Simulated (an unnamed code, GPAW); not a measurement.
## Ga chain with an S atom bridging one bond: current against bias, fitted and tested on a withheld row

System: Ga chain with an S atom bridging one bond, 12 Ga and 1 S in the cell. Cell as run: a = 9.000, b = 9.000, c = 30.800 Å, angles 90.0, 90.0, 90.0°, 13 atoms.

Method: unnamed-code plane waves; relaxation of the junction with the lead ends held; PAW set soft_1; GPAW LCAO, PAW setups; Landauer transmission from Green's functions with principal layers (ASE), zero bias (GPAW 26.7.0). Settings shared by all rows: DZP basis, PBE, grid spacing 0.2 Å, smearing width 0.1 eV, energies (-2, 2, 0.025) eV, broadening 0.0001 eV, 1×1×3 SCF mesh, 15 k-points along the leads, period 7.65 Å, temperature 300 K. The currents use the zero-bias T(E) throughout, which holds only while the bias is small against the distance to the nearest feature.

Current through one cell, from the zero-bias transmission. not self-consistent under bias; the bias window is split evenly.

Computed values, one withheld:

```csv
bias (V),current (μA)
0.1,7.86
0.2,15.71
0.5,38.50
1,?
1.5,86.47
2,107.07
```

What current should the row at bias = 1 V hold? Fit a suitable law to the other rows.

**Law.** With a transmission fixed at zero bias and a window split evenly, the current is odd in the bias: the first term is the conductance and the next ones follow the change of the transmission across the window. In symbols, I = c1 V + c3 V³ + c5 V⁵, with current in μA.

**Fit.** Least squares on 5 rows gives c1 = 80.193, c3 = -14.3289 and c5 = 1.916.

```csv
bias (V),computed,fit,computed − fit
0.1,7.86,8.005,-0.145
0.2,15.71,15.925,-0.215
0.5,38.50,38.365,0.135
1.5,86.47,86.479,-0.009
2,107.07,107.067,0.003
```

In this fit the linear term is a conductance of 1.04 G₀ (G₀ = 77.48 μS).

**Prediction.** At bias = 1 V the law predicts 67.780 μA. The computed value is 64.76 μA, 3.020 below the prediction (4.5 % of it). The row lies between fitted rows, so this is an interpolation. The miss is 23 times the rms residual of the fit, 0.131.

So the prediction fails: the law follows the fitted rows but not this one.

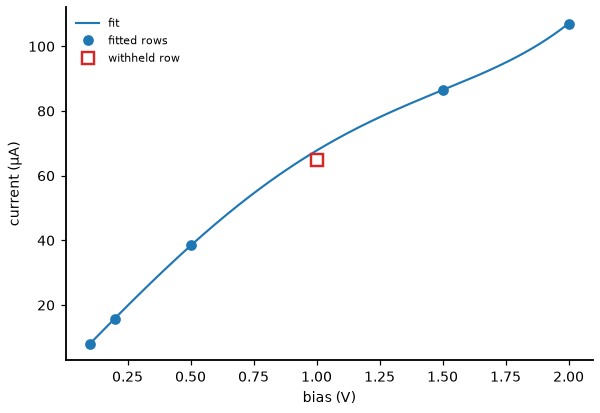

The rows, the fitted law and the withheld row.

Measured cost: 48 s on 1 thread of Arm Neoverse V2, shared host (GPAW, transmission, PBE, LCAO, Ga12S, 13 atoms, k-mesh 1×1×3, basis dzp, transverse mesh 1×1).

[Logs are printed without paths, hosts, clocks, repeated set-up lines and the standing remarks that a program may print on its own settings, such as how far it seeks lower states.]

[Hosts, paths, dates, database ids (printed as entryN), source tags and the programs' standing remarks are cut or masked in the printed files.]
